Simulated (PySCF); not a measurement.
# C$_{6}$H$_{12}$Si (charge +1): geometry relaxation

C$_{6}$H$_{12}$Si, charge +1, multiplicity 2, SMILES C[C]=[C+][Si](C)(C)C, computed with PBE0-D3(BJ)/def2-SVP geometry optimisation, gas phase (PySCF 2.14.0).

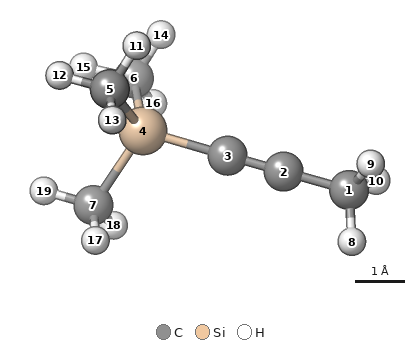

*The starting structure (ball-and-stick view, seen at an oblique angle; atoms are numbered from 1 in the order of the input).*

Bond lengths as drawn: C–C 1.22 to 1.42 Å, C–H 1.08 to 1.09 Å and C–Si 1.84 to 1.96 Å.

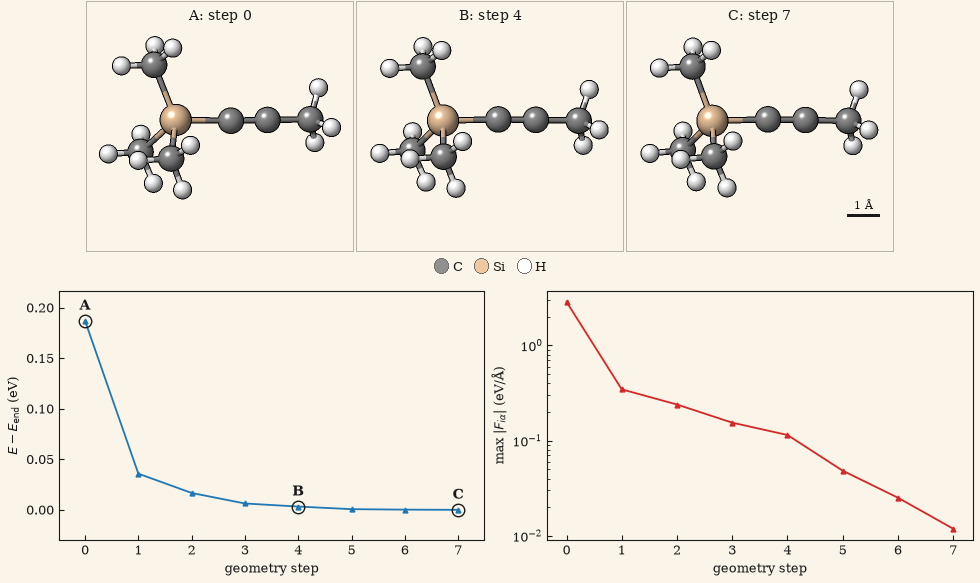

*Frames of the relaxation (ball-and-stick view, seen at a tilt) above the curves, on which the letters mark them (steps are counted from 0).*

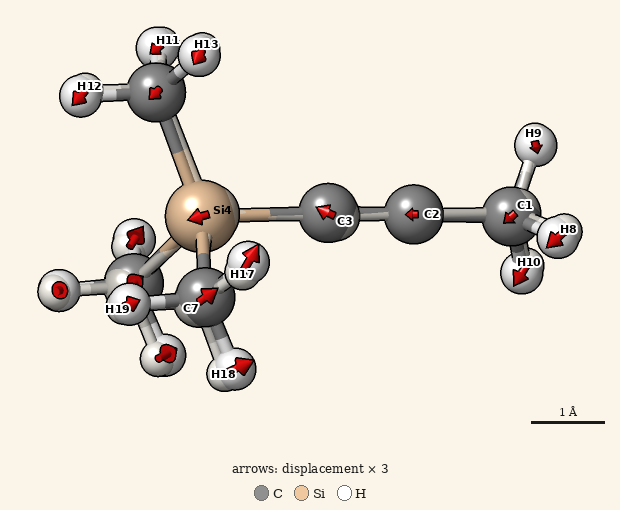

*Start (faint) and end (solid) with the displacements as red arrows, magnified 3 times (ball-and-stick view, seen at a tilt). The two geometries are laid on each other by the best rigid fit.*

The energy falls by 0.187 eV in 7 geometry steps. Largest force component: 2.9 eV/Å at the start, 0.012 eV/Å at the end. The largest moves after the best rigid fit, 0.17 Å, are those of H16 and H18. Largest moves by element: H 0.17 Å, C 0.13 Å, Si 0.11 Å. Distances before and after: Si4–C6 1.955 → 1.900 Å, Si4–C7 1.949 → 1.900 Å, Si4–C5 1.891 → 1.853 Å, C2–C3 1.219 → 1.252 Å. Among the angles that change: C6–Si4–C7 97.9° → 108.0°, C3–Si4–C6 108.8° → 104.3°, Si4–C6–H15 109.4° → 105.1°. (Atoms are counted from 1 in the order of the input.)

These pictures come from the run below.

### Input file
```
{"job": {"xc": "PBE0", "basis": "def2-SVP", "d3": "d3bj", "grid": 1, "kind": "geom"}, "charge": 1, "multiplicity": 2}
C      3.699122    -0.001580    -0.124369
C      2.278382    -0.004118    -0.087424
C      1.060130    -0.006631    -0.047342
Si    -0.777260    -0.037820    -0.043405
C     -1.531061    -1.004509    -1.482988
C     -1.392370    -0.703611     1.688970
C     -1.415882     1.795306     0.132624
H      4.056134     0.959674    -0.502535
H      4.063328    -0.792924    -0.780277
H      4.105469    -0.138720     0.879306
H     -1.210035    -2.043877    -1.476934
H     -2.618703    -0.996050    -1.442234
H     -1.233821    -0.584001    -2.441145
H     -1.072488    -1.736797     1.752509
H     -2.473171    -0.644662     1.734640
H     -0.953535    -0.128526     2.494744
H     -1.110364     2.320158    -0.765410
H     -0.983248     2.275479     1.002340
H     -2.497008     1.797294     0.210752
```

The first line tells a small driver script what to run in PySCF; the rest is the geometry in Å.

Launch command:
```bash
OMP_NUM_THREADS=1 python <driver script> task.json out
```

### Log
```
step   0  E = -524.34449910  max force = 0.055826
step   1  E = -524.35005691  max force = 0.006728
step   2  E = -524.35075909  max force = 0.004666
step   3  E = -524.35114100  max force = 0.003006
step   4  E = -524.35125299  max force = 0.002232
step   5  E = -524.35134775  max force = 0.000941
step   6  E = -524.35136455  max force = 0.000490
step   7  E = -524.35137188  max force = 0.000231
optimisation converged
```

### Trajectory as extended XYZ (Å, eV, eV/Å), 8 frames, from step=0 to step=7
```
19
Properties=species:S:1:pos:R:3:forces:R:3 step=0 energy=-14268.14057
C     3.6991   -0.0016   -0.1244   -0.1245  -0.2628  -0.0361
C     2.2784   -0.0041   -0.0874    1.8540   0.0705   0.0094
C     1.0601   -0.0066   -0.0473   -2.8707  -0.0408   0.0509
Si   -0.7773   -0.0378   -0.0434   -0.5572  -0.1263  -0.1939
C    -1.5311   -1.0045   -1.4830    0.5086   0.5298   0.7017
C    -1.3924   -0.7036    1.6890    0.3968   0.1327  -0.2186
C    -1.4159    1.7953    0.1326    0.3561  -0.3551  -0.0416
H     4.0561    0.9597   -0.5025    0.1643   0.4048  -0.1264
H     4.0633   -0.7929   -0.7803    0.2016  -0.2246  -0.2438
H     4.1055   -0.1387    0.8793    0.1862   0.0239   0.3728
H    -1.2100   -2.0439   -1.4769    0.2028  -0.4409   0.0892
H    -2.6187   -0.9960   -1.4422   -0.4263   0.0991   0.1561
H    -1.2338   -0.5840   -2.4411    0.1783   0.2498  -0.3931
H    -1.0725   -1.7368    1.7525    0.2630  -0.6294  -0.1033
H    -2.4732   -0.6447    1.7346   -0.5704   0.1658  -0.2471
H    -0.9535   -0.1285    2.4947    0.2727   0.3595   0.3278
H    -1.1104    2.3202   -0.7654    0.2438   0.1992  -0.5924
H    -0.9832    2.2755    1.0023    0.2732   0.1186   0.4465
H    -2.4970    1.7973    0.2107   -0.5524  -0.2738   0.0417
19
Properties=species:S:1:pos:R:3:forces:R:3 step=1 energy=-14268.29181
C     3.6487   -0.0551   -0.0870    0.0791  -0.0765   0.0207
C     2.2224   -0.0640   -0.0575    0.2070   0.0173   0.0002
C     0.9791   -0.0629   -0.0403   -0.1095   0.0685  -0.1446
Si   -0.8422   -0.0459   -0.0259   -0.3460   0.3056   0.1162
C    -1.5877   -0.9046   -1.4892    0.0681  -0.2460   0.0775
C    -1.2716   -0.7256    1.7260    0.0190  -0.1676  -0.2243
C    -1.4081    1.7955    0.0635    0.2638  -0.0618  -0.0073
H     4.0026    0.9262   -0.4616   -0.0359   0.0044   0.0274
H     4.0439   -0.8366   -0.7544    0.0017   0.0019  -0.0084
H     4.0598   -0.1779    0.9302    0.0104   0.0368  -0.0085
H    -1.2771   -1.9621   -1.5126   -0.0571   0.0017  -0.0302
H    -2.6878   -0.8706   -1.4357    0.0308   0.0025   0.0327
H    -1.2794   -0.4480   -2.4436    0.0336   0.0596   0.0918
H    -0.9305   -1.7736    1.7526   -0.0707   0.0507   0.0369
H    -2.3680   -0.6605    1.7973   -0.0153  -0.0151   0.0326
H    -0.7889   -0.1389    2.5187   -0.0080   0.0289  -0.0598
H    -1.0900    2.2761   -0.8751   -0.0396  -0.0187   0.0277
H    -0.9535    2.2880    0.9318   -0.0310   0.0511   0.0141
H    -2.5048    1.7732    0.1473   -0.0005  -0.0429   0.0053
19
Properties=species:S:1:pos:R:3:forces:R:3 step=2 energy=-14268.31092
C     3.6546   -0.0493   -0.0907   -0.0054  -0.0733   0.0075
C     2.2268   -0.0598   -0.0685    0.1188   0.0085   0.0178
C     0.9807   -0.0580   -0.0534   -0.0173   0.0400  -0.0974
Si   -0.8472   -0.0401   -0.0248   -0.2399   0.1902   0.1578
C    -1.5910   -0.9191   -1.4716    0.0619  -0.1563   0.0177
C    -1.2927   -0.7341    1.7080    0.0296  -0.0949  -0.1317
C    -1.3845    1.8018    0.0696    0.2072  -0.0827  -0.0292
H     3.9996    0.9355   -0.4626   -0.0083   0.0235   0.0058
H     4.0570   -0.8276   -0.7577   -0.0030   0.0088  -0.0044
H     4.0641   -0.1653    0.9276   -0.0020   0.0240   0.0016
H    -1.2880   -1.9782   -1.4958   -0.0206   0.0177  -0.0060
H    -2.6899   -0.8793   -1.4144   -0.0019   0.0114   0.0057
H    -1.2779   -0.4570   -2.4203   -0.0033   0.0238   0.0008
H    -0.9644   -1.7839    1.7385   -0.0329   0.0010   0.0304
H    -2.3891   -0.6616    1.7785    0.0001  -0.0008   0.0104
H    -0.8096   -0.1489    2.5002   -0.0064   0.0129   0.0077
H    -1.0710    2.2792   -0.8708   -0.0349   0.0296   0.0073
H    -0.9293    2.2980    0.9362   -0.0259   0.0225  -0.0068
H    -2.4811    1.7806    0.1565   -0.0157  -0.0059   0.0050
19
Properties=species:S:1:pos:R:3:forces:R:3 step=3 energy=-14268.32131
C     3.6562   -0.0411   -0.0930   -0.0466  -0.0300  -0.0060
C     2.2289   -0.0542   -0.0819    0.0527   0.0063   0.0251
C     0.9800   -0.0520   -0.0711    0.0173  -0.0102  -0.0297
Si   -0.8561   -0.0318   -0.0202   -0.1546   0.0278   0.1349
C    -1.5984   -0.9365   -1.4529    0.0472   0.0207  -0.0366
C    -1.3144   -0.7511    1.6908    0.0804  -0.0070  -0.0443
C    -1.3456    1.8132    0.0701    0.0834  -0.0773  -0.0742
H     3.9915    0.9494   -0.4612    0.0114   0.0139  -0.0047
H     4.0695   -0.8145   -0.7586    0.0016   0.0061  -0.0036
H     4.0592   -0.1472    0.9288   -0.0009   0.0074   0.0074
H    -1.3020   -1.9962   -1.4714    0.0151   0.0022   0.0187
H    -2.6967   -0.8901   -1.3916   -0.0133   0.0064  -0.0078
H    -1.2867   -0.4760   -2.4029   -0.0280  -0.0173  -0.0301
H    -1.0053   -1.8056    1.7224   -0.0032  -0.0138   0.0109
H    -2.4103   -0.6673    1.7594   -0.0061   0.0096  -0.0075
H    -0.8330   -0.1763    2.4920   -0.0127  -0.0121   0.0350
H    -1.0413    2.2923   -0.8718   -0.0248   0.0373   0.0049
H    -0.8859    2.3129    0.9321   -0.0041   0.0009   0.0032
H    -2.4425    1.8048    0.1654   -0.0150   0.0291   0.0046
19
Properties=species:S:1:pos:R:3:forces:R:3 step=4 energy=-14268.32436
C     3.6538   -0.0393   -0.0917   -0.0372  -0.0094  -0.0062
C     2.2273   -0.0535   -0.0853    0.0350   0.0072   0.0204
C     0.9772   -0.0512   -0.0776    0.0174  -0.0245  -0.0057
Si   -0.8630   -0.0276   -0.0164   -0.1148  -0.0085   0.0900
C    -1.6034   -0.9395   -1.4471    0.0308   0.0559  -0.0431
C    -1.3173   -0.7602    1.6862    0.0799   0.0189  -0.0255
C    -1.3289    1.8190    0.0651    0.0260  -0.0455  -0.0591
H     3.9870    0.9532   -0.4585    0.0095   0.0049  -0.0043
H     4.0720   -0.8106   -0.7567    0.0016   0.0025  -0.0025
H     4.0535   -0.1412    0.9319    0.0003   0.0016   0.0045
H    -1.3061   -1.9989   -1.4579    0.0129  -0.0041   0.0164
H    -2.7019   -0.8931   -1.3846   -0.0083  -0.0026  -0.0049
H    -1.2962   -0.4850   -2.4016   -0.0193  -0.0192  -0.0178
H    -1.0159   -1.8170    1.7139   -0.0005  -0.0106   0.0043
H    -2.4132   -0.6722    1.7549   -0.0060   0.0045  -0.0035
H    -0.8377   -0.1949    2.4956   -0.0126  -0.0147   0.0254
H    -1.0302    2.3009   -0.8770   -0.0116   0.0212   0.0023
H    -0.8640    2.3191    0.9243    0.0027  -0.0031   0.0050
H    -2.4260    1.8247    0.1667   -0.0059   0.0256   0.0042
19
Properties=species:S:1:pos:R:3:forces:R:3 step=5 energy=-14268.32693
C     3.6479   -0.0407   -0.0879   -0.0045   0.0079  -0.0020
C     2.2228   -0.0553   -0.0856    0.0070   0.0073   0.0089
C     0.9711   -0.0530   -0.0827    0.0091  -0.0252   0.0121
Si   -0.8753   -0.0217   -0.0102   -0.0484  -0.0161   0.0052
C    -1.6110   -0.9372   -1.4431    0.0060   0.0409  -0.0223
C    -1.3129   -0.7709    1.6831    0.0412   0.0257  -0.0086
C    -1.3122    1.8271    0.0548   -0.0251   0.0074  -0.0100
H     3.9806    0.9533   -0.4536    0.0013  -0.0038  -0.0021
H     4.0706   -0.8098   -0.7524    0.0004  -0.0023  -0.0011
H     4.0447   -0.1385    0.9375    0.0016  -0.0032  -0.0005
H    -1.3098   -1.9956   -1.4420   -0.0001  -0.0055   0.0024
H    -2.7102   -0.8950   -1.3802    0.0007  -0.0102   0.0016
H    -1.3104   -0.4924   -2.4041    0.0026  -0.0049   0.0048
H    -1.0189   -1.8300    1.7024   -0.0022  -0.0029  -0.0012
H    -2.4089   -0.6810    1.7568   -0.0030  -0.0066   0.0085
H    -0.8351   -0.2205    2.5043   -0.0053  -0.0058   0.0029
H    -1.0197    2.3109   -0.8882    0.0068  -0.0064  -0.0016
H    -0.8377    2.3267    0.9095    0.0060  -0.0024   0.0008
H    -2.4088    1.8563    0.1659    0.0059   0.0060   0.0024
19
Properties=species:S:1:pos:R:3:forces:R:3 step=6 energy=-14268.32739
C     3.6452   -0.0440   -0.0862    0.0046   0.0042   0.0004
C     2.2204   -0.0577   -0.0829    0.0013   0.0050   0.0045
C     0.9684   -0.0551   -0.0812    0.0024  -0.0137   0.0070
Si   -0.8797   -0.0201   -0.0087   -0.0252   0.0003  -0.0090
C    -1.6132   -0.9331   -1.4445    0.0011   0.0099  -0.0055
C    -1.3076   -0.7717    1.6844    0.0140   0.0092  -0.0065
C    -1.3122    1.8293    0.0514   -0.0146   0.0115   0.0046
H     3.9787    0.9496   -0.4524   -0.0015  -0.0033  -0.0012
H     4.0669   -0.8135   -0.7510   -0.0006  -0.0017  -0.0006
H     4.0430   -0.1419    0.9389    0.0007  -0.0019  -0.0017
H    -1.3103   -1.9913   -1.4423   -0.0031  -0.0019  -0.0030
H    -2.7125   -0.8939   -1.3828    0.0018  -0.0056   0.0015
H    -1.3123   -0.4888   -2.4055    0.0063   0.0031   0.0064
H    -1.0131   -1.8309    1.7006   -0.0020  -0.0002   0.0002
H    -2.4037   -0.6847    1.7642   -0.0008  -0.0062   0.0084
H    -0.8287   -0.2243    2.5068    0.0005   0.0007  -0.0031
H    -1.0195    2.3106   -0.8928    0.0066  -0.0081  -0.0018
H    -0.8344    2.3291    0.9042    0.0040   0.0002  -0.0017
H    -2.4084    1.8650    0.1645    0.0046  -0.0014   0.0010
19
Properties=species:S:1:pos:R:3:forces:R:3 step=7 energy=-14268.32759
C     3.6424   -0.0487   -0.0852    0.0051  -0.0014   0.0008
C     2.2177   -0.0609   -0.0800   -0.0013   0.0016   0.0011
C     0.9655   -0.0576   -0.0790   -0.0005  -0.0020   0.0002
Si   -0.8837   -0.0188   -0.0076   -0.0065   0.0089  -0.0082
C    -1.6150   -0.9286   -1.4463   -0.0004  -0.0119   0.0047
C    -1.3030   -0.7713    1.6862   -0.0074  -0.0062  -0.0011
C    -1.3132    1.8313    0.0494    0.0022   0.0046   0.0084
H     3.9768    0.9443   -0.4525   -0.0016  -0.0012  -0.0006
H     4.0621   -0.8188   -0.7507   -0.0008  -0.0006   0.0000
H     4.0421   -0.1471    0.9392   -0.0001   0.0000  -0.0012
H    -1.3115   -1.9868   -1.4460   -0.0019   0.0019  -0.0040
H    -2.7144   -0.8915   -1.3867    0.0010   0.0009  -0.0005
H    -1.3118   -0.4819   -2.4053    0.0036   0.0059   0.0027
H    -1.0070   -1.8301    1.7006    0.0001   0.0015   0.0013
H    -2.3988   -0.6877    1.7739    0.0010  -0.0018   0.0037
H    -0.8210   -0.2243    2.5072    0.0040   0.0038  -0.0039
H    -1.0190    2.3082   -0.8965    0.0016  -0.0034  -0.0010
H    -0.8324    2.3319    0.9002    0.0010   0.0018  -0.0023
H    -2.4090    1.8711    0.1635    0.0007  -0.0026  -0.0001
```

### Summary

| quantity | value |
| --- | --- |
| outcome | converged |
| total energy | −524.351372 hartree |
| ⟨S²⟩ | 0.754 |
| point group | C1 |
| hardware | 1 CPU thread, shared host |
| wall time | 3.2 min |
| peak memory | 0.67 GiB |

Hardware: one thread of Intel Xeon Platinum 8259CL. The machine was shared with other jobs.
